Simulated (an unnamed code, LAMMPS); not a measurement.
# Relaxing a frame of liquid (K,Li)2CO3 from 900 K (96 atoms), part 2 of 3

Aim: bring a frame of liquid (K,Li)2CO3 from 900 K (96 atoms) to a nearby minimum of the energy and see what moves.

unnamed code; Kohn-Sham DFT, PBEsol, PAW (set soft_2), plane waves.

The cell: 16 C, 48 O, 12 K and 20 Li. The network of bonds at the start is that of the classical potential that made the cell. Only the Γ point is sampled, in a cell whose shortest periodic width is 11 Å.

So far. Step 3 (Single point at the start): The r.m.s. force component of 2.2 eV/Å and the pressure of 5.8 GPa set the starting point.

## 4. Relaxation

With the cell held, the atoms are moved downhill towards a nearby minimum.

File input.yaml:

```yaml
crystal:
  lattice:
    - [11.03082, 0.0, 0.0]
    - [0.0, 11.03082, 0.0]
    - [0.0, 0.0, 11.03082]
  atoms:
    [... the 96 atom lines of step 3 ...]
kpoints:
  mp_grid: { grid: [1, 1, 1] }
hamiltonian:
  xc: pbesol
scf:
  occupations: { method: fixed }
output:
  forces: true
relax:
  f_tol: 0.03
  max_steps: 200
```

Run with:

```
dft run input.yaml --threads 4 --pin off --max-ram 8192MiB --backend cpu --events-out ev --progress --plain --runs-dir out
```

Numbers of over 12 decimals in the logs are rounded to 6 here.

The log of the run:

```text
[...]
Crystal: 96 atoms, lattice volume = 1342.219 Å³
Basis set: ecut = 420 eV, 26145 PW (Γ), exchange–correlation on 150×150×150 points (8 copies of the dense FFT grid, shifted against one another)
Bands: 356, of which v1, the nominal top of the filled ones, is band 260 counted from 1 (259 counted from 0)
Symmetry: 1 space group operations
[...]
k-points: 1
[...]
SCF iter   1: F=—  HF=-53157.196905 eV  |F-HF|=—  |Δ(HF+E_count)|=         —  Δρ=8.28e-3  dr2=7.00e-1  ethr=1.77e-3  ⟨swp⟩=6.0  Hψ=1131  notcnv=0  defer=94
[...]
SCF iter   3: F=—  HF=-53157.024057 eV  |F-HF|=—  |Δ(HF+E_count)|=   3.02e-3  Δρ=9.45e-4  dr2=1.49e-2  ethr=1.13e-5  ⟨swp⟩=3.0  Hψ=496  notcnv=0  defer=77
automatic band count: iteration 3 solves 339 bands in place of 356: the levels show a gap, and the empty bands left out lie too high to hold charge; the band table lists the bands solved (type scf.n_extra_bands for more)
SCF iter   4: F=—  HF=-53157.024666 eV  |F-HF|=—  |Δ(HF+E_count)|=   6.10e-4  Δρ=5.46e-4  dr2=5.29e-3  ethr=2.86e-6  ⟨swp⟩=2.0  Hψ=522  notcnv=0  defer=77
[...]
SCF iter   7: F=-53157.025378 eV  HF=-53157.025379 eV  |F-HF|=3.16e-7  |Δ(HF+E_count)|=   6.56e-5  Δρ=3.24e-5  dr2=1.34e-5  ethr=4.33e-9  ⟨swp⟩=4.0  Hψ=1040  notcnv=0
SCF 1 converged in 7 iterations: F = -53157.025378 eV  dr2 = 1.34e-5
[...]
relax step   1: F+E_penalty+E_count = -53157.02537825 eV  Δ(F+E_penalty+E_count) = +0.000e0 eV  max|allowed force component| = 9.645e0 eV/Å  Δτ_max = 0.0000 Å  (7 SCF iters, dr2 threshold 2.25e-5 eV, accepted)
[... from here on, the SCF cycles and remarks between the steps are left out ...]
relax step   2: F+E_penalty+E_count = -53166.41704889 eV  Δ(F+E_penalty+E_count) = -9.392e0 eV  max|allowed force component| = 2.322e0 eV/Å  Δτ_max = 0.1948 Å  (8 SCF iters, dr2 threshold 1.00e-4 eV, accepted)
relax step   3: F+E_penalty+E_count = -53169.13364006 eV  Δ(F+E_penalty+E_count) = -2.717e0 eV  max|allowed force component| = 1.442e0 eV/Å  Δτ_max = 0.1998 Å  (8 SCF iters, dr2 threshold 1.00e-4 eV, accepted)
relax step   4: F+E_penalty+E_count = -53170.73146361 eV  Δ(F+E_penalty+E_count) = -1.598e0 eV  max|allowed force component| = 1.168e0 eV/Å  Δτ_max = 0.1948 Å  (7 SCF iters, dr2 threshold 1.00e-4 eV, accepted)
relax step   5: F+E_penalty+E_count = -53171.66346209 eV  Δ(F+E_penalty+E_count) = -9.320e-1 eV  max|allowed force component| = 1.059e0 eV/Å  Δτ_max = 0.2000 Å  (7 SCF iters, dr2 threshold 1.00e-4 eV, accepted)
relax step   6: F+E_penalty+E_count = -53172.42649632 eV  Δ(F+E_penalty+E_count) = -7.630e-1 eV  max|allowed force component| = 8.605e-1 eV/Å  Δτ_max = 0.1946 Å  (6 SCF iters, dr2 threshold 1.00e-4 eV, accepted)
relax step   7: F+E_penalty+E_count = -53173.14975204 eV  Δ(F+E_penalty+E_count) = -7.233e-1 eV  max|allowed force component| = 3.950e-1 eV/Å  Δτ_max = 0.2000 Å  (7 SCF iters, dr2 threshold 1.00e-4 eV, accepted)
relax step   8: F+E_penalty+E_count = -53173.60300595 eV  Δ(F+E_penalty+E_count) = -4.533e-1 eV  max|allowed force component| = 3.450e-1 eV/Å  Δτ_max = 0.2000 Å  (7 SCF iters, dr2 threshold 3.29e-5 eV, accepted)
relax step   9: F+E_penalty+E_count = -53173.65448557 eV  Δ(F+E_penalty+E_count) = -5.148e-2 eV  max|allowed force component| = 1.467e0 eV/Å  Δτ_max = 0.1944 Å  (7 SCF iters, dr2 threshold 2.51e-5 eV, accepted)
relax step  10: F+E_penalty+E_count = -53173.87571537 eV  Δ(F+E_penalty+E_count) = -2.212e-1 eV  max|allowed force component| = 7.289e-1 eV/Å  Δτ_max = 0.1044 Å  (7 SCF iters, dr2 threshold 1.00e-4 eV, accepted)
relax step  11: F+E_penalty+E_count = -53174.03393888 eV  Δ(F+E_penalty+E_count) = -1.582e-1 eV  max|allowed force component| = 7.481e-1 eV/Å  Δτ_max = 0.2000 Å  (7 SCF iters, dr2 threshold 1.00e-4 eV, accepted)
relax step  12: F+E_penalty+E_count = -53174.18261777 eV  Δ(F+E_penalty+E_count) = -1.487e-1 eV  max|allowed force component| = 2.909e-1 eV/Å  Δτ_max = 0.2000 Å  (7 SCF iters, dr2 threshold 1.00e-4 eV, accepted)
relax step  13: F+E_penalty+E_count = -53174.25090060 eV  Δ(F+E_penalty+E_count) = -6.828e-2 eV  max|allowed force component| = 5.051e-1 eV/Å  Δτ_max = 0.1320 Å  (7 SCF iters, dr2 threshold 1.28e-5 eV, accepted)
relax step  14: F+E_penalty+E_count = -53174.31814465 eV  Δ(F+E_penalty+E_count) = -6.724e-2 eV  max|allowed force component| = 4.571e-1 eV/Å  Δτ_max = 0.2000 Å  (7 SCF iters, dr2 threshold 3.86e-5 eV, accepted)
relax step  15: F+E_penalty+E_count = -53174.37809297 eV  Δ(F+E_penalty+E_count) = -5.995e-2 eV  max|allowed force component| = 2.199e-1 eV/Å  Δτ_max = 0.2000 Å  (7 SCF iters, dr2 threshold 1.00e-4 eV, accepted)
relax step  16: F+E_penalty+E_count = -53174.40317630 eV  Δ(F+E_penalty+E_count) = -2.508e-2 eV  max|allowed force component| = 1.513e-1 eV/Å  Δτ_max = 0.2000 Å  (7 SCF iters, dr2 threshold 1.12e-5 eV, accepted)
relax step  17: F+E_penalty+E_count = -53174.43287199 eV  Δ(F+E_penalty+E_count) = -2.970e-2 eV  max|allowed force component| = 1.449e-1 eV/Å  Δτ_max = 0.0976 Å  (7 SCF iters, dr2 threshold 5.29e-6 eV, accepted)
[...]
relax step  22: F+E_penalty+E_count = -53174.45191774 eV  Δ(F+E_penalty+E_count) = -8.945e-3 eV  max|allowed force component| = 2.966e-2 eV/Å  Δτ_max = 0.0717 Å  (9 SCF iters, accepted)
relax step  23: F+E_penalty+E_count = -53174.45314310 eV  Δ(F+E_penalty+E_count) = -1.225e-3 eV  max|allowed force component| = 3.771e-2 eV/Å  Δτ_max = 0.0309 Å  (8 SCF iters, accepted)
relax step  24: F+E_penalty+E_count = -53174.45447220 eV  Δ(F+E_penalty+E_count) = -1.329e-3 eV  max|allowed force component| = 3.897e-2 eV/Å  Δτ_max = 0.0532 Å  (8 SCF iters, accepted)
relax step  25: F+E_penalty+E_count = -53174.45534463 eV  Δ(F+E_penalty+E_count) = -8.724e-4 eV  max|allowed force component| = 4.578e-2 eV/Å  Δτ_max = 0.0472 Å  (7 SCF iters, dr2 threshold 1.52e-6 eV, accepted)
relax step  26: F+E_penalty+E_count = -53174.45635235 eV  Δ(F+E_penalty+E_count) = -1.008e-3 eV  max|allowed force component| = 4.298e-2 eV/Å  Δτ_max = 0.0427 Å  (7 SCF iters, dr2 threshold 2.10e-6 eV, accepted)
relax step  27: F+E_penalty+E_count = -53174.45773716 eV  Δ(F+E_penalty+E_count) = -1.385e-3 eV  max|allowed force component| = 4.752e-2 eV/Å  Δτ_max = 0.0478 Å  (7 SCF iters, dr2 threshold 1.63e-6 eV, accepted)
relax step  28: F+E_penalty+E_count = -53174.45916932 eV  Δ(F+E_penalty+E_count) = -1.432e-3 eV  max|allowed force component| = 6.779e-2 eV/Å  Δτ_max = 0.0538 Å  (7 SCF iters, dr2 threshold 1.99e-6 eV, accepted)
relax step  29: F+E_penalty+E_count = -53174.46043891 eV  Δ(F+E_penalty+E_count) = -1.270e-3 eV  max|allowed force component| = 8.231e-2 eV/Å  Δτ_max = 0.0202 Å  (5 SCF iters, dr2 threshold 4.60e-6 eV, accepted)
relax step  30: F+E_penalty+E_count = -53174.46212953 eV  Δ(F+E_penalty+E_count) = -1.691e-3 eV  max|allowed force component| = 7.682e-2 eV/Å  Δτ_max = 0.0214 Å  (5 SCF iters, dr2 threshold 6.78e-6 eV, accepted)
[...]
relax step  37: F+E_penalty+E_count = -53174.53053093 eV  Δ(F+E_penalty+E_count) = -3.912e-2 eV  max|allowed force component| = 9.086e-1 eV/Å  Δτ_max = 0.1957 Å  (6 SCF iters, dr2 threshold 1.00e-4 eV, accepted)
relax step  38: F+E_penalty+E_count = -53174.58362049 eV  Δ(F+E_penalty+E_count) = -5.309e-2 eV  max|allowed force component| = 6.993e-1 eV/Å  Δτ_max = 0.1950 Å  (6 SCF iters, dr2 threshold 1.00e-4 eV, accepted)
relax step  39: F+E_penalty+E_count = -53174.60509056 eV  Δ(F+E_penalty+E_count) = -2.147e-2 eV  max|allowed force component| = 5.935e-1 eV/Å  Δτ_max = 0.0287 Å  (5 SCF iters, dr2 threshold 1.00e-4 eV, accepted)
relax step  40: F+E_penalty+E_count = -53174.63243382 eV  Δ(F+E_penalty+E_count) = -2.734e-2 eV  max|allowed force component| = 7.175e-1 eV/Å  Δτ_max = 0.1920 Å  (6 SCF iters, dr2 threshold 1.00e-4 eV, accepted)
relax step  41: F+E_penalty+E_count = -53174.64278365 eV  Δ(F+E_penalty+E_count) = -1.035e-2 eV  max|allowed force component| = 2.039e-1 eV/Å  Δτ_max = 0.2000 Å  (7 SCF iters, dr2 threshold 1.00e-4 eV, accepted)
relax step  42: F+E_penalty+E_count = -53174.67187747 eV  Δ(F+E_penalty+E_count) = -2.909e-2 eV  max|allowed force component| = 7.306e-2 eV/Å  Δτ_max = 0.1338 Å  (7 SCF iters, dr2 threshold 3.36e-6 eV, accepted)
relax step  43: F+E_penalty+E_count = -53174.67299014 eV  Δ(F+E_penalty+E_count) = -1.113e-3 eV  max|allowed force component| = 1.415e-1 eV/Å  Δτ_max = 0.0128 Å  (7 SCF iters, accepted)
relax step  44: F+E_penalty+E_count = -53174.67391969 eV  Δ(F+E_penalty+E_count) = -9.296e-4 eV  max|allowed force component| = 1.154e-1 eV/Å  Δτ_max = 0.0162 Å  (6 SCF iters, dr2 threshold 2.57e-6 eV, accepted)
relax step  45: F+E_penalty+E_count = -53174.67572752 eV  Δ(F+E_penalty+E_count) = -1.808e-3 eV  max|allowed force component| = 3.290e-2 eV/Å  Δτ_max = 0.0120 Å  (5 SCF iters, dr2 threshold 8.86e-6 eV, accepted)
relax step  46: F+E_penalty+E_count = -53174.67506941 eV  Δ(F+E_penalty+E_count) = +6.581e-4 eV  max|allowed force component| = 7.075e-2 eV/Å  Δτ_max = 0.0345 Å  (8 SCF iters, rejected (line search))
relax step  47: F+E_penalty+E_count = -53174.67639773 eV  Δ(F+E_penalty+E_count) = -6.702e-4 eV  max|allowed force component| = 3.228e-2 eV/Å  Δτ_max = 0.0135 Å  (8 SCF iters, accepted)
relax step  48: F+E_penalty+E_count = -53174.67568315 eV  Δ(F+E_penalty+E_count) = +7.146e-4 eV  max|allowed force component| = 2.773e-2 eV/Å  Δτ_max = 0.0468 Å  (8 SCF iters, rejected (line search))
relax step  49: F+E_penalty+E_count = -53174.67701021 eV  Δ(F+E_penalty+E_count) = -6.125e-4 eV  max|allowed force component| = 1.979e-2 eV/Å  Δτ_max = 0.0232 Å  (8 SCF iters, accepted)
SCF converged after 8 iterations
Free energy (F): -53174.677010 eV
[...]
Internal energy: -53174.677010 eV  (E = F + TS)
E sigma→0 (E₀):  -53174.677010 eV
Fermi energy:    2.450744 eV
[...]
--- Forces (eV/Å), atoms counted from 1 ---
  atom   1  C     -0.00971017    -0.00684804     0.00811551
  atom   2  O     -0.00172608     0.00402431    -0.00539491
  atom   3  O      0.00204139     0.00427568     0.00028528
  atom   4  O      0.00847937     0.00146156    -0.00334708
  atom   5  C      0.00387904     0.00730834    -0.00629501
  atom   6  O     -0.00318679    -0.00203467     0.00081868
  atom   7  O     -0.00189267     0.00015329     0.00226273
  atom   8  O     -0.00316097    -0.00446255     0.00152400
  atom   9  C      0.00201331     0.01562276    -0.00227192
  atom  10  O     -0.00369921    -0.00304112    -0.00015695
  atom  11  O      0.00043072    -0.00426216    -0.00078337
  atom  12  O     -0.00109614    -0.00698833     0.00402817
  atom  13  C      0.01369448    -0.00063661     0.00492304
  atom  14  O     -0.00204850     0.00569305     0.00005444
[...]
atom  95  Li     0.00191277     0.00149119    -0.00118983
  atom  96  Li     0.00132631    -0.00051099     0.00239965
  max |Σ_I F_I| component: 1.05e-4 eV/Å
--- Relaxed structure (49 steps of the walk, 45 accepted, 0 SCFs on fresh bases) ---
  F+E_penalty+E_count = -53174.67701021 eV   max|allowed force component| = 1.979e-2 eV/Å
  atoms:
    - { symbol: C, position: [0.646195, 0.612541, 0.622938] }
    - { symbol: O, position: [0.699030, 0.512305, 0.659320] }
    - { symbol: O, position: [0.588293, 0.614788, 0.521604] }
    - { symbol: O, position: [0.653577, 0.707205, 0.689406] }
[...]
- { symbol: Li, position: [0.543277, 0.469629, 0.436345] }
```

The job ended after 6.5 min (4 threads of Arm Neoverse V2, shared host; peak memory 1.5 GiB).

The steps of the relaxation (22 of 49):

| step | energy less that of the first step (eV) | largest force component (eV/Å) |
| --- | --- | --- |
| 1 | 0.0000 | 9.6455 |
| 3 | -12.1083 | 1.4424 |
| 6 | -15.4011 | 0.8605 |
| 8 | -16.5776 | 0.3450 |
| 10 | -16.8503 | 0.7289 |
| 12 | -17.1572 | 0.2909 |
| 15 | -17.3527 | 0.2199 |
| 17 | -17.4075 | 0.1449 |
| 19 | -17.4136 | 0.3523 |
| 22 | -17.4265 | 0.0297 |
| 24 | -17.4291 | 0.0390 |
| 26 | -17.4310 | 0.0430 |
| 28 | -17.4338 | 0.0678 |
| 31 | -17.4390 | 0.1103 |
| 33 | -17.4440 | 0.3185 |
| 35 | -17.4544 | 0.7073 |
| 38 | -17.5582 | 0.6993 |
| 40 | -17.6071 | 0.7175 |
| 42 | -17.6465 | 0.0731 |
| 44 | -17.6485 | 0.1154 |
| 47 | -17.6510 | 0.0323 |
| 49 | -17.6516 | 0.0198 |

Relaxation steps 18, 21, 46, 48 were tried and not accepted.

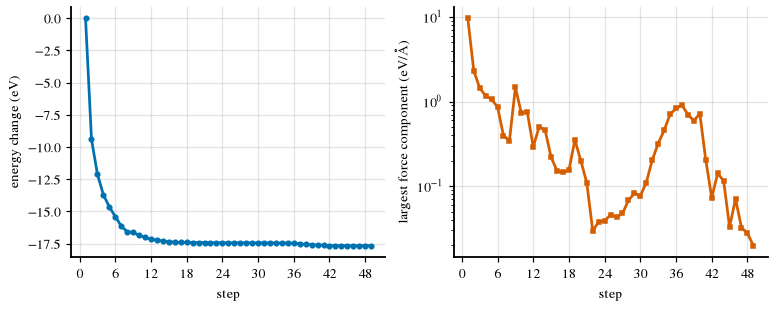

Energy and largest force along the relaxation.

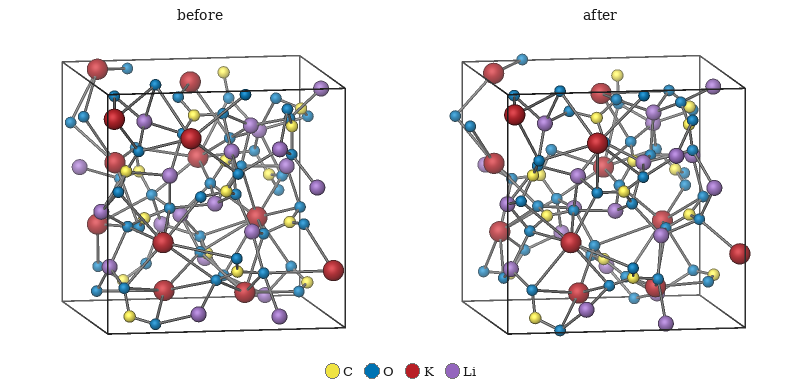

Before and after, at one scale.

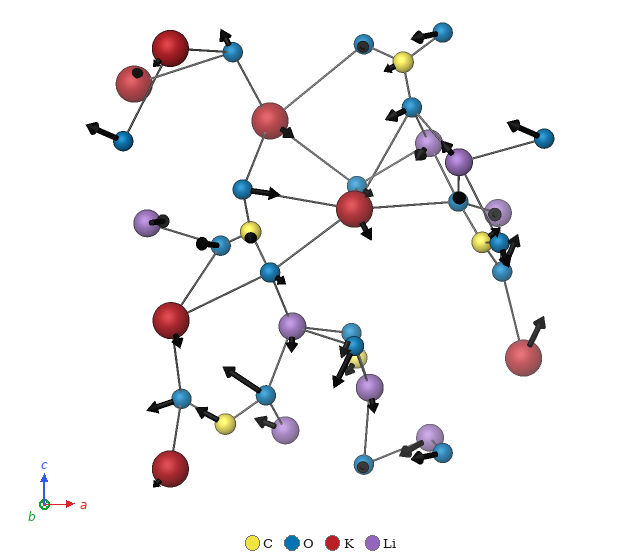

Displacements in the relaxation, scaled; the longest in the cell stands for 1.22 Å. Drawn is a slice 4 Å thick, seen along the normal of the ac plane.

The atoms that moved most (Å):

| atom | dx | dy | dz | length |
| --- | --- | --- | --- | --- |
| O62 | -0.869 | 0.646 | 0.558 | 1.218 |
| O15 | -0.530 | -0.660 | 0.846 | 1.197 |
| O26 | -0.498 | -0.915 | 0.499 | 1.155 |
| O59 | -0.560 | -0.960 | 0.140 | 1.120 |
| O11 | 0.996 | -0.123 | -0.422 | 1.089 |
| Li78 | 0.458 | 0.985 | -0.035 | 1.087 |
| O28 | -0.804 | -0.491 | 0.386 | 1.018 |
| O27 | -0.739 | -0.611 | -0.338 | 1.017 |

The relaxation changed the energy by -184 meV/atom, and atoms moved by 0.62 Å r.m.s., 1.2 Å at most.

## 5. Structure statistics after relaxation

Bonds before and after, by the cutoffs listed below:

| pair | bonds before | bonds after | mean before (Å) | mean after (Å) | spread before (Å) | spread after (Å) |
| --- | --- | --- | --- | --- | --- | --- |
| O-Li | 69 | 75 | 2.058 | 1.985 | 0.103 | 0.067 |
| O-C | 48 | 48 | 1.258 | 1.295 | 0.045 | 0.010 |
| O-K | 79 | 79 | 2.951 | 2.859 | 0.239 | 0.193 |

Density 1.94 g/cm³, 13.98 Å³ an atom.

Pair distribution functions g(r), in bins of 0.2 Å:

| r (Å) | total | O-O | O-Li | O-C | O-K | Li-Li | Li-C |
| --- | --- | --- | --- | --- | --- | --- | --- |
| 1.20 | 2.42 | 0.00 | 0.00 | 14.55 | 0.00 | 0.00 | 0.00 |
| 1.40 | 0.93 | 0.00 | 0.00 | 5.55 | 0.00 | 0.00 | 0.00 |
| 1.60 | 0.00 | 0.00 | 0.00 | 0.00 | 0.00 | 0.00 | 0.00 |
| 1.80 | 0.17 | 0.00 | 0.80 | 0.00 | 0.00 | 0.00 | 0.00 |
| 2.00 | 1.94 | 0.00 | 9.32 | 0.00 | 0.00 | 0.00 | 0.00 |
| 2.20 | 1.31 | 4.46 | 0.59 | 0.00 | 0.00 | 0.00 | 0.96 |
| 2.40 | 0.21 | 0.00 | 0.49 | 0.00 | 0.00 | 0.00 | 1.50 |
| 2.60 | 0.64 | 0.00 | 0.24 | 0.00 | 2.53 | 0.76 | 3.47 |
| 2.80 | 1.18 | 0.24 | 0.50 | 0.26 | 3.92 | 1.73 | 5.92 |
| 3.00 | 1.10 | 1.38 | 0.80 | 0.08 | 1.44 | 2.70 | 2.42 |
| 3.20 | 1.30 | 1.69 | 0.98 | 0.61 | 1.19 | 1.83 | 1.17 |
| 3.40 | 0.89 | 1.09 | 0.91 | 0.66 | 0.24 | 2.08 | 0.29 |
| 3.60 | 1.10 | 0.82 | 1.29 | 1.24 | 0.71 | 0.42 | 0.26 |
| 3.80 | 1.00 | 0.93 | 1.08 | 1.33 | 0.96 | 0.18 | 0.12 |
| 4.00 | 1.07 | 0.99 | 1.14 | 1.65 | 0.81 | 1.34 | 0.21 |
| 4.20 | 0.86 | 0.50 | 0.93 | 1.46 | 0.89 | 0.31 | 0.29 |
| 4.40 | 0.97 | 0.86 | 0.75 | 1.48 | 1.24 | 0.69 | 0.34 |
| 4.60 | 0.83 | 0.99 | 0.60 | 1.09 | 0.88 | 0.88 | 0.39 |
| 4.80 | 1.00 | 1.18 | 1.16 | 0.78 | 0.97 | 1.38 | 0.72 |
| 5.00 | 1.00 | 1.39 | 0.80 | 0.72 | 1.10 | 1.07 | 0.54 |
| 5.20 | 1.08 | 1.41 | 0.74 | 0.92 | 0.93 | 1.28 | 1.42 |
| 5.40 | 0.95 | 0.97 | 0.76 | 1.10 | 1.11 | 0.65 | 1.36 |

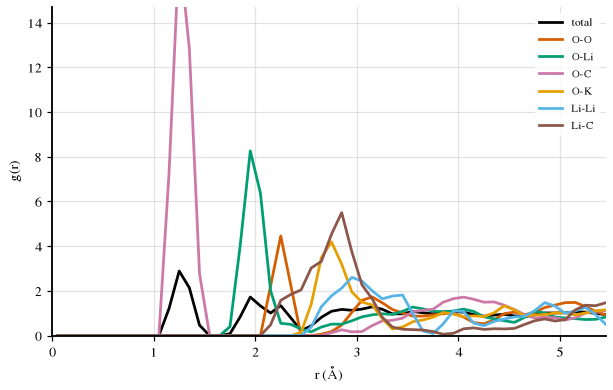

Pair distribution functions, lightly smoothed, with peaks cut at 14.

Bonds by pair of elements; cutoffs follow the first minimum of g(r), held within bounds set by covalent radii, and pairs that aren't listed don't count as bonded:

| pair A-B | cutoff (Å) | bonds | mean length (Å) | spread (Å) | shortest (Å) | B about A | A about B |
| --- | --- | --- | --- | --- | --- | --- | --- |
| O-Li | 2.27 | 75 | 1.99 | 0.067 | 1.83 | 1.56 | 3.75 |
| O-C | 1.73 | 48 | 1.29 | 0.01 | 1.27 | 1 | 3 |
| O-K | 3.38 | 79 | 2.86 | 0.193 | 2.59 | 1.65 | 6.58 |

How many atoms have how many bonded neighbours:

| element | mean | 3 | 4 | 5 | 6 | 7 | 8 |
| --- | --- | --- | --- | --- | --- | --- | --- |
| C | 3 | 16 | 0 | 0 | 0 | 0 | 0 |
| K | 6.58 | 0 | 0 | 2 | 4 | 3 | 3 |
| Li | 3.75 | 5 | 15 | 0 | 0 | 0 | 0 |
| O | 4.21 | 6 | 30 | 8 | 4 | 0 | 0 |

Bond angles, per cent of each kind in bins of 5°:

| angle (°) | O-K-O | O-Li-O | K-O-Li | C-O-K | C-O-Li |
| --- | --- | --- | --- | --- | --- |
| 40–45 | 4.9 | 0.0 | 0.0 | 0.0 | 0.0 |
| 45–50 | 3.5 | 0.0 | 0.0 | 0.0 | 0.0 |
| 50–55 | 0.9 | 0.0 | 0.0 | 0.0 | 0.0 |
| 55–60 | 1.8 | 0.0 | 0.0 | 0.0 | 0.0 |
| 60–65 | 8.4 | 1.9 | 0.0 | 0.0 | 0.0 |
| 65–70 | 3.1 | 3.8 | 0.0 | 0.0 | 0.0 |
| 70–75 | 5.7 | 0.0 | 4.9 | 2.5 | 0.0 |
| 75–80 | 4.0 | 0.0 | 10.8 | 6.3 | 0.0 |
| 80–85 | 7.9 | 1.0 | 12.7 | 11.4 | 9.3 |
| 85–90 | 3.5 | 3.8 | 13.7 | 6.3 | 6.7 |
| 90–95 | 6.6 | 3.8 | 7.8 | 10.1 | 1.3 |
| 95–100 | 3.5 | 13.3 | 10.8 | 3.8 | 6.7 |
| 100–105 | 5.3 | 10.5 | 5.9 | 16.5 | 6.7 |
| 105–110 | 5.7 | 15.2 | 5.9 | 6.3 | 8.0 |
| 110–115 | 6.2 | 14.3 | 3.9 | 2.5 | 13.3 |
| 115–120 | 3.5 | 9.5 | 2.9 | 3.8 | 9.3 |
| 120–125 | 2.6 | 6.7 | 1.0 | 7.6 | 9.3 |
| 125–130 | 4.9 | 5.7 | 2.0 | 2.5 | 9.3 |
| 130–135 | 1.8 | 3.8 | 0.0 | 6.3 | 5.3 |
| 135–140 | 1.8 | 1.9 | 2.9 | 3.8 | 6.7 |
| 140–145 | 2.6 | 1.9 | 2.0 | 1.3 | 4.0 |
| 145–150 | 0.9 | 0.0 | 2.9 | 1.3 | 2.7 |
| 150–155 | 3.5 | 1.9 | 4.9 | 3.8 | 0.0 |
| 155–160 | 2.2 | 0.0 | 1.0 | 1.3 | 0.0 |
| 160–165 | 2.6 | 0.0 | 1.0 | 1.3 | 0.0 |
| 165–170 | 1.8 | 1.0 | 2.0 | 1.3 | 1.3 |
| 170–175 | 0.9 | 0.0 | 1.0 | 0.0 | 0.0 |

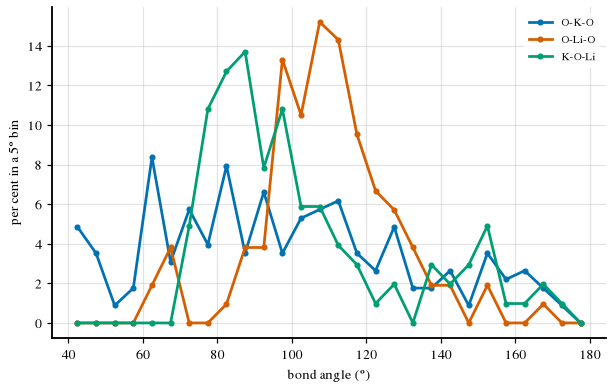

Distributions of the most common bond angles.

Bond angles (no mean is given where the spread exceeds 20°):

| angle | count | mean (°) | spread (°) |
| --- | --- | --- | --- |
| O-K-O | 227 | - | - |
| O-Li-O | 105 | 109 | 18.1 |
| K-O-Li | 102 | - | - |
| C-O-K | 79 | - | - |
| C-O-Li | 75 | 114 | 19.2 |

Bond length by coordination (bonds to H left out):

| element | coordination | atoms | mean bond length (Å) |
| --- | --- | --- | --- |
| K | 5 | 2 | 2.76 |
| K | 6 | 4 | 2.85 |
| K | 7 | 3 | 2.84 |
| K | 8 | 3 | 2.93 |
| Li | 3 | 5 | 1.97 |
| Li | 4 | 15 | 1.99 |
| O | 3 | 6 | 1.88 |
| O | 4 | 30 | 2.09 |
| O | 5 | 8 | 2.37 |
| O | 6 | 4 | 2.38 |

Counting bonds as in the table, all C atoms have 3, 33 % of K atoms have 6, 75 % of Li atoms have 4 and 62 % of O atoms have 4 bonded neighbours.

[end of part 2 of 3]

[Logs are printed without paths, hosts, clocks, repeated set-up lines and the standing remarks that a program may print on its own settings, such as how far it seeks lower states.]

[Hosts, paths, dates, database ids (printed as entryN), source tags and the programs' standing remarks are cut or masked in the printed files.]
